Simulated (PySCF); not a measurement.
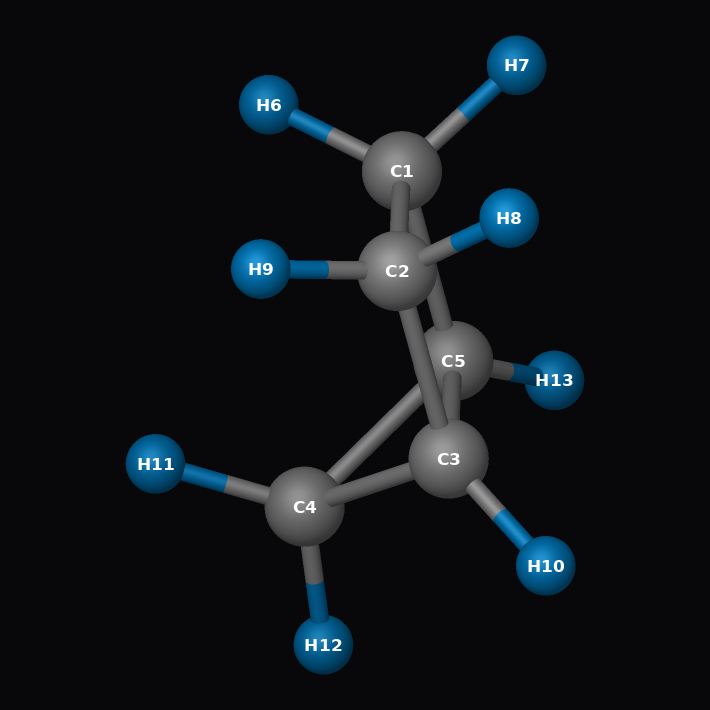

The geometry was computed by an optimisation with PBE0-D3(BJ)/def2-SVP. No frequency run is at hand to confirm it as a minimum. Level of theory: delta-SCF UKS SCAN, pcX-2 on the ionised atom, pcseg-1 elsewhere, spin-free X2C (PySCF 2.14.0).

Give the core-electron binding energies (to vacuum) of C1 1s, C3 1s, C4 1s.

```csv
atom,level,binding energy (eV)
C1,1s,290.5
C3,1s,290.4
C4,1s,290.5
```

Time and hardware: the PySCF run behind this (13 atoms in its input) took 18 s on one thread (processor not recorded).
